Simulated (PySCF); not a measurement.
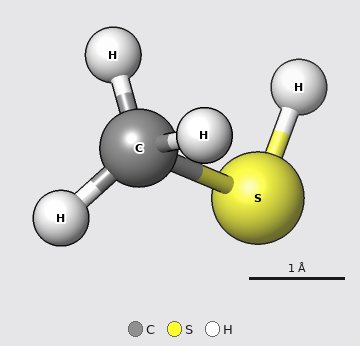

*The input geometry (ball-and-stick view, seen at a tilt).*

## Run report: CH₄S, NMR shielding calculation

The run: NMR shielding calculation of CH₄S (Methanethiol). Method and program: GIAO WP04/pcSseg-1 NMR shielding, non-relativistic, IEF-PCM chloroform (PySCF 2.14.0).

The geometry comes from this level: GFN2-xTB, MD frame at 5599.5 fs, 350 K. Figures and captions count atoms from 1; the log counts them from 0 in places.

## The input
```
{"job": {"kind": "nmr", "xc": "WP04", "basis": "pcSseg-1", "pop": false, "solvent": "chloroform"}, "charge": 0, "multiplicity": 1}
C      0.320071    -6.973392    -2.268284
S     -0.842060    -5.646062    -2.831123
H      1.267713    -6.469626    -2.540707
H      0.182345    -6.907411    -1.189447
H      0.062730    -7.941594    -2.733009
H     -0.833050    -4.869968    -1.779897
```

The first line tells a small driver script what to run in PySCF; the rest is the geometry in Å.

Hardware: 1 CPU thread, shared host.

Command:
```bash
OMP_NUM_THREADS=1 python <driver script> task.json out
```

## What the program printed
```
coarse grid: 5192 points
cycle   1  E = -443.6466327986  dE = -5.550e-02  |g| = 3.722e-01  |ddm| = 2.061e+00
cycle   2  E = -443.6461493266  dE =  4.835e-04  |g| = 3.718e-01  |ddm| = 7.911e-01
cycle   3  E = -443.6789273183  dE = -3.278e-02  |g| = 5.376e-02  |ddm| = 3.693e-01
cycle   4  E = -443.6796633268  dE = -7.360e-04  |g| = 1.128e-02  |ddm| = 5.603e-02
cycle   5  E = -443.6796919288  dE = -2.860e-05  |g| = 2.767e-03  |ddm| = 1.169e-02
cycle   6  E = -443.6796939257  dE = -1.997e-06  |g| = 2.087e-04  |ddm| = 2.785e-03
final grid: 44448 points
cycle   7  E = -443.6974626292  dE = -1.238e-05  |g| = 4.374e-03  |ddm| = 1.184e-02
cycle   8  E = -443.6974573242  dE =  5.305e-06  |g| = 6.269e-03  |ddm| = 7.279e-03
cycle   9  E = -443.6974674900  dE = -1.017e-05  |g| = 2.725e-04  |ddm| = 4.554e-03
cycle  10  E = -443.6974675098  dE = -1.983e-08  |g| = 6.514e-05  |ddm| = 4.178e-04
cycle  11  E = -443.6974675106  dE = -7.699e-10  |g| = 1.871e-05  |ddm| = 8.651e-05
```

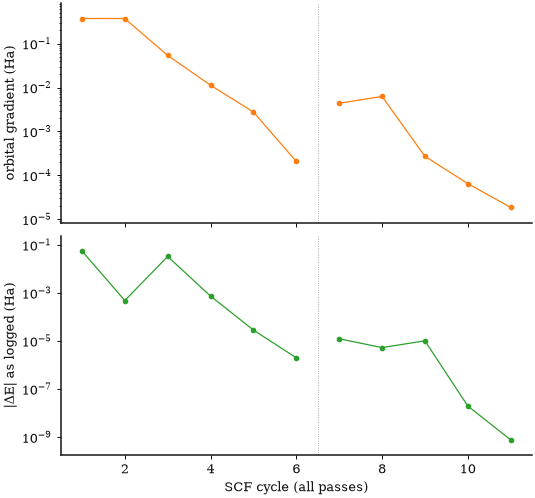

*Convergence of the self-consistent field: orbital gradient and size of the energy change against the SCF cycle. The dotted line marks the change from a coarse to the final integration grid.*

The first 6 cycles use a coarse grid, the final grid takes over at cycle 7, and the field converges after 11 cycles in all.

```
converged SCF energy = -443.6974675106

GIAO shielding tensors (ppm)
atom      isotropic    diamagn.    paramagn.     s11        s22        s33       span
  0 C      162.068     270.469    -108.401    147.210    163.713    175.280     28.070
  1 S      599.295    1065.327    -466.032    446.704    512.209    838.973    392.269
  2 H       27.996      33.909      -5.913     20.532     27.881     35.575     15.042
  3 H       29.290      34.743      -5.453     23.130     28.310     36.429     13.300
  4 H       29.413      26.439       2.973     24.987     27.159     36.092     11.106
  5 H       30.940      36.795      -5.854     23.939     28.451     40.431     16.491
```

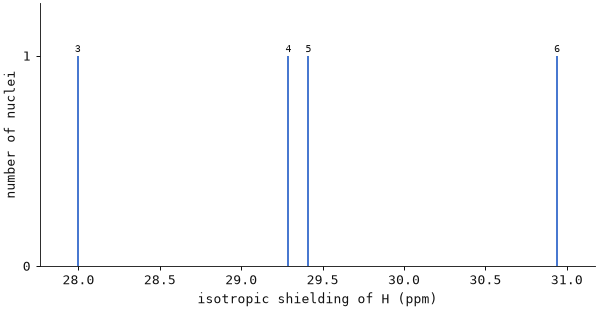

*Isotropic shieldings of the hydrogen nuclei in this fixed geometry, labelled by atom number; shielding grows to the right, so chemical shift grows to the left.*

The least shielded is H3 (28.0 ppm), the most shielded H6 (30.9 ppm).

## Results in brief

| quantity | value |
| --- | --- |
| outcome | converged |
| total energy | −443.697468 hartree |
| HOMO | −7.78 eV |
| LUMO | −0.94 eV |
| dipole moment | 2.12 D |
| isotropic shielding, C | 162.1 ppm |
| isotropic shielding, S | 599.3 ppm |
| isotropic shielding, H | 28.0 to 30.9 ppm |
| wall time | 1.4 s |
| peak memory | 0.31 GiB |

Hardware used: one thread of Intel Xeon at 2.6 GHz. The machine was shared with other jobs.
